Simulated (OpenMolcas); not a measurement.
**Single-point calculation, with input and output: NHO (part 1 of 2)**

System: NHO (nitroxyl).
Method: MRCI/STO-3G (OpenMolcas 26.06).

The geometry comes from this level: GFN2-xTB.

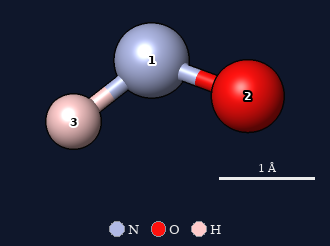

The input geometry (ball-and-stick view, seen at a tilt; atoms are numbered from 1 in the order of the input).

**The input**
```
&GATEWAY
  BASLIB
  $CurrDir
  BASISSET
  N.STO-3G....
  N1 -0.275940 0.297220 -0.114780 angstrom
  End of Basis
  BASISSET
  O.STO-3G....
  O2 0.768580 0.418030 0.466150 angstrom
  End of Basis
  BASISSET
  H.STO-3G....
  H3 -0.492640 -0.715240 -0.351380 angstrom
  End of Basis

&SEWARD

&RASSCF
  FILEORB
  $CurrDir/step2.RasOrb
  SPIN
  1
  NACTEL
  2 0 0
  INACTIVE
  7
  RAS2
  2
  ORBLISTING
  Nothing
  ORBAPPEAR
  Compact

&MOTRA
  LUMORB
  FROZEN
  2

&GUGA
  ELECTRONS
  12
  SPIN
  1
  INACTIVE
  5
  ACTIVE
  2
  CIALL
  1

&MRCI
  SDCI
```

Command:
```bash
export MOLCAS_MEM=1860
pymolcas step5.input > step5.log
```

**Output**
```
--- Start Module: gateway ---

                                              &GATEWAY

                       available to each process: 1.9 GB of memory, 1 thread

 Basis Set     1 Label: N.STO-3G....
 Basis set is read from library:.
 basistype.tbl is not found

 Basis Set     2 Label: O.STO-3G....
 Basis set is read from library:.
 basistype.tbl is not found

 Basis Set     3 Label: H.STO-3G....
 Basis set is read from library:.
 basistype.tbl is not found

++    Symmetry information:
      ---------------------

                    Character Table for C1

                             E
                    a        1  x, y, xy, Rz, z, xz, Ry, yz, Rx, I
--

++    Basis set information:
      ----------------------

      Basis set label: N.STO-3G.........

      Electronic valence basis set:
      ------------------
      Associated Effective Charge   7.000000 au
      Associated Actual Charge      7.000000 au
      Nuclear Model: Point charge

      Shell  nPrim  nBasis  Cartesian Spherical Contaminant
         s       6       2        X
         p       3       1        X

      Basis set label: O.STO-3G.........

      Electronic valence basis set:
      ------------------
      Associated Effective Charge   8.000000 au
      Associated Actual Charge      8.000000 au
      Nuclear Model: Point charge

      Shell  nPrim  nBasis  Cartesian Spherical Contaminant
         s       6       2        X
         p       3       1        X

      Basis set label: H.STO-3G.........

      Electronic valence basis set:
      ------------------
      Associated Effective Charge   1.000000 au
      Associated Actual Charge      1.000000 au
      Nuclear Model: Point charge

      Shell  nPrim  nBasis  Cartesian Spherical Contaminant
         s       3       1        X
--

++    Molecular structure info:
      -------------------------

                    ************************************************
                    **** Cartesian Coordinates / bohr, angstrom ****
                    ************************************************

     Center  Label                x              y              z                     x              y              z
        1      N1              -0.521451       0.561664      -0.216903             -0.275940       0.297220      -0.114780
        2      O2               1.452406       0.789962       0.880896              0.768580       0.418030       0.466150
        3      H3              -0.930955      -1.351608      -0.664012             -0.492640      -0.715240      -0.351380

                    ***************************************
                    *    InterNuclear Distances / bohr    *
                    ***************************************

               1 N1            2 O2            3 H3
    1 N1       0.000000
    2 O2       2.270108        0.000000
    3 H3       2.007040        3.557171        0.000000

                    *******************************************
                    *    InterNuclear Distances / angstrom    *
                    *******************************************

               1 N1            2 O2            3 H3
    1 N1       0.000000
    2 O2       1.201290        0.000000
    3 H3       1.062080        1.882374        0.000000

                    **************************************
                    *    Valence Bond Angles / degree    *
                    **************************************
                          Atom centers                 Phi
                      2 O2       1 N1       3 H3       112.40
--

            Nuclear Potential Energy             30.40512666 au

--- Stop Module: gateway /rc=_RC_ALL_IS_WELL_ ---

--- Start Module: seward ---

                                              &SEWARD

                       available to each process: 1.9 GB of memory, 1 thread

               SEWARD will generate:
                  Multipole Moment integrals up to order  2
                  Kinetic Energy integrals
                  Nuclear Attraction integrals (point charge)
                  One-Electron Hamiltonian integrals
                  Velocity integrals
                  Orbital angular momentum around (  0.4835   0.6172   0.3349 )
                  Velocity quadrupole around (  0.4835   0.6172   0.3349 )
                  Two-Electron Repulsion integrals

                   Integrals are discarded if absolute value <: 1.00E-14
                   Integral cutoff threshold is set to       <: 1.00E-16

            Nuclear Potential Energy             30.40512666 au

      Basis set specifications :
      Symmetry species         a
      Basis functions           11

--- Stop Module: seward /rc=_RC_ALL_IS_WELL_ ---

--- Start Module: rasscf ---

                                              &RASSCF

                       available to each process: 1.9 GB of memory, 1 thread

      Header of the ONEINT file:
      --------------------------

      OrdInt status: non-squared

      Cartesian coordinates in angstrom:
      -----------------------------------------------------
      No.  Label        X            Y            Z
      -----------------------------------------------------
       1   N1        -0.27594000   0.29722000  -0.11478000
       2   O2         0.76858000   0.41803000   0.46615000
       3   H3        -0.49264000  -0.71524000  -0.35138000
      -----------------------------------------------------
      Nuclear repulsion energy =   30.40512666

++    Wave function specifications:
      -----------------------------

      Number of closed shell electrons          14
      Number of electrons in active shells       2
      Max number of holes in RAS1 space          0
      Max nr of electrons in RAS3 space          0
      Number of inactive orbitals                7
      Number of active orbitals                  2
      Number of secondary orbitals               2
      Spin quantum number                      0.0
      State symmetry                             1
--

++    Orbital specifications:
      -----------------------

      Symmetry species                           1
                                                 a
      Frozen orbitals                            0
      Inactive orbitals                          7
      Active orbitals                            2
      RAS1 orbitals                              0
      RAS2 orbitals                              2
      RAS3 orbitals                              0
      Secondary orbitals                         2
      Deleted orbitals                           0
      Number of basis functions                 11
--

++    CI expansion specifications:
      ----------------------------

      Number of CSFs                             3
      Number of spin combinations                3
      Number of determinants                     4
      Number of root(s) required                 1
      Root chosen for geometry opt.              1
      CI root used                               1

      highest root included in the CI            1
      max. size of the explicit Hamiltonian      3
--

++    Optimization specifications:
      ----------------------------

      RASSCF algorithm: Conventional
      Maximum number of macro iterations       200
      Maximum number of SX iterations          100
      Threshold for RASSCF energy            1.000E-08
      Threshold for max MO rotation          1.000E-01
      Threshold for max BLB element          1.000E-04
      Level shift parameter                  5.000E-01
      Make Quasi-Newton update
--

      The MO-coefficients are taken from the file:
      step2.RasOrb
      Title: RASSCF average (pseudo-natural) orbitals

      Total molecular charge    0.00

      ************************************************************************************************************************
      *                                            Wave function control section                                             *
      ************************************************************************************************************************

                                         RASSCF iterations: Energy and convergence statistics
                                         ----------------------------------------------------

          iter iter root      energy       change     param      element    value   shift minimum  type update hh:mm:ss
 Nr of preliminary CI iterations:   1
        1   1    4    1  -128.06463666    0.00E+00   2.29E-05    3  10 1  1.05E-05   0.00   0.00    SX    NO    0:00:00
        2   1    3    1  -128.06463666   -1.93E-10  -1.39E-05    5  11 1  3.50E-06   0.00   0.00    SX    NO    0:00:00
        3   1    2    1  -128.06463666   -4.43E-11   7.84E-06    7   9 1 -2.10E-06   0.00   0.00    SX    NO    0:00:00
        4   1    2    1  -128.06463666   -1.87E-11  -6.91E-06    6  11 1  1.19E-06   0.00   0.00    SX    NO    0:00:00
      Convergence after  4 iterations
        5   1    2    1  -128.06463666   -1.00E-11  -6.91E-06    7   9 1 -9.04E-07   0.00   0.00    SX    NO    0:00:00

      ************************************************************************************************************************
                                                      Wave function printout:
                       occupation of active orbitals, and spin coupling of open shells (u,d: Spin up or down)
      ************************************************************************************************************************

      Note: transformation to natural orbitals
      has been made, which may change the order of the CSFs.

      printout of CI-coefficients larger than  0.05 for root  1
      energy=    -128.064637
      conf/sym  11     Coeff  Weight
             1  20   0.99179 0.98365
             3  02  -0.12788 0.01635

      Natural orbitals and occupation numbers for root  1
      sym 1:   1.967294   0.032706

      ************************************************************************************************************************
      *                                                    Final results                                                     *
      ************************************************************************************************************************

++    Final optimization conditions:
      ------------------------------

      Average CI energy                            -128.06463666
      RASSCF energy for state  1                   -128.06463666
      Super-CI energy                                -0.00000000
      RASSCF energy change                           -0.00000000
      Max change in MO coefficients               6.367E-06
      Max non-diagonal density matrix element    -6.906E-06
      Maximum BLB matrix element                 -9.042E-07
      (orbital pair   7,   9 in symmetry   1)
      Norm of electronic gradient            1.034E-06
--

      Final state energy(ies):
      ------------------------

::    RASSCF root number  1 Total energy:   -128.06463666
      Von Neumann Entropy (Root   1) =  0.12044

      Mulliken population analysis for root number:  1
      -----------------------------------------------

++    Molecular charges:
      ------------------

      Mulliken charges per centre
      ---------------------------

                N1      O2      H3
      Total    7.0633  8.0779  0.8588

      N-E     -0.0633 -0.0779  0.1412

      Total electronic charge=   16.000000

      Total            charge=   -0.000000
--

      Expectation values of various properties for root number:  1
      -----------------------------------------------------------

++    Molecular properties:
      ---------------------

      Charge (e):
                      =   -0.0000
      Dipole Moment (debye):
      Origin of the operator (angstrom)=    0.2559    0.3266    0.1772
                   X= -2.1483E-01               Y= -1.4070E+00               Z= -2.8197E-01           Total=  1.4510E+00
      Quadrupole Moment (debye*angstrom):
      Origin of the operator (angstrom)=    0.2559    0.3266    0.1772
                  XX= -1.0849E+01              XY=  1.0286E+00              XZ= -7.5364E-01              YY= -9.4167E+00
                  YZ=  5.3701E-01              ZZ= -9.5833E+00
      In traceless form (debye*angstrom)
                  XX= -1.3494E+00              XY=  1.5428E+00              XZ= -1.1305E+00              YY=  7.9967E-01
                  YZ=  8.0551E-01              ZZ=  5.4974E-01
--

      Average orbitals are written to the RASORB file
      Natural orbitals for root   1 are written to the RASORB.1 file
      Spin density orbitals for root   1 are written to the SPDORB.1 file

--- Stop Module: rasscf /rc=_RC_ALL_IS_WELL_ ---

--- Start Module: motra ---

                                               &MOTRA

                       available to each process: 1.9 GB of memory, 1 thread

      *** WARNING: Default frozen orbitals is overwritten by user input.
      *** Default values:   2

      Header of the integral files:

      Header of MO coefficients source file:
      * RASSCF average (pseudo-natural) orbitals

      Cartesian coordinates in angstrom:
      -----------------------------------------------------
      No.  Label        X            Y            Z
      -----------------------------------------------------
       1   N1        -0.27594000   0.29722000  -0.11478000
       2   O2         0.76858000   0.41803000   0.46615000
       3   H3        -0.49264000  -0.71524000  -0.35138000
      -----------------------------------------------------
      Nuclear repulsion energy =   30.40512666

      Orbital specifications:
      -----------------------

      Symmetry species:              1
      Number of basis functions:    11
      Frozen orbitals:               2
      Deleted orbitals:              0
      Number of orbitals used:       9

       SYMMETRY  BASIS FUNCTIONS       ORBITALS      INTEGRALS   CPU(SEC)  I/O(SEC)
        1 1 1 1   11  11  11  11     9   9   9   9        1035       0.00      0.00

       TOTAL CPU TIME(SEC)    0.00TOTAL I/O TIME(SEC)    0.00

--- Stop Module: motra /rc=_RC_ALL_IS_WELL_ ---

--- Start Module: guga ---

                                               &GUGA

                       available to each process: 1.9 GB of memory, 1 thread
```

Timing: the OpenMolcas run behind this (3 atoms in its input) took 1.8 s on one thread of Arm Neoverse V1. The host was shared with other jobs.
